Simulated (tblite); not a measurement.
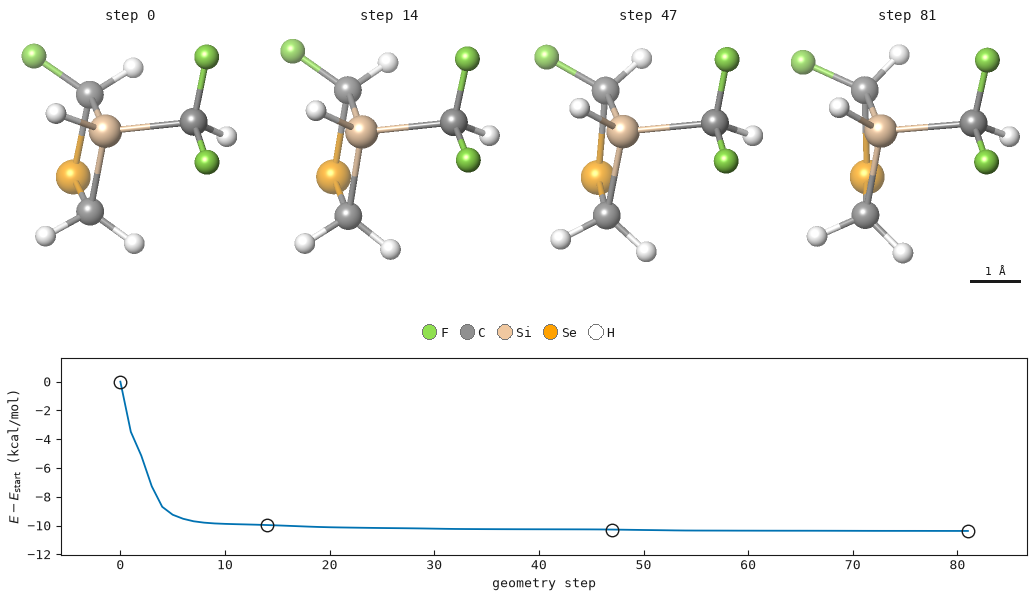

Frames of a relaxation of C3H5F3SeSi, marked on the history of the run. The picture is a ball-and-stick view, seen from a free direction.

These are results of tblite, GFN2-xTB geometry optimisation, gas phase, not measurements. 

Describe the path.

An H atom moves most after the best rigid fit: 0.35 Å. Largest moves by element: H 0.35 Å, Se 0.34 Å, F 0.23 Å, C 0.10 Å, Si 0.04 Å. Among the contacts that change: C–Si 1.858 → 1.933 Å, C–Si 1.862 → 1.911 Å, C–Se 1.952 → 1.999 Å, C–H 1.125 → 1.100 Å. Bond angles that change, for instance: Si–C–H 113.4° → 121.9°, Si–C–H 109.8° → 116.7°, C–Si–H 114.4° → 120.9°. After 81 geometry steps the energy has fallen by 10.4 kcal/mol. From step 0 to 14: H atoms move most (0.16 Å), energy −9.96 kcal/mol. From step 14 to 47: an F atom moves most (0.16 Å), energy −0.31 kcal/mol. From step 47 to 81: the Se atom moves most (0.20 Å), energy −0.10 kcal/mol.

Cost: the GFN2-xTB geometry optimisation behind this (13 atoms in its input) took 0.92 s of wall time on one thread of Arm Neoverse N1, with a peak memory of 0.18 GiB. The host was shared with other jobs, which can slow a run.
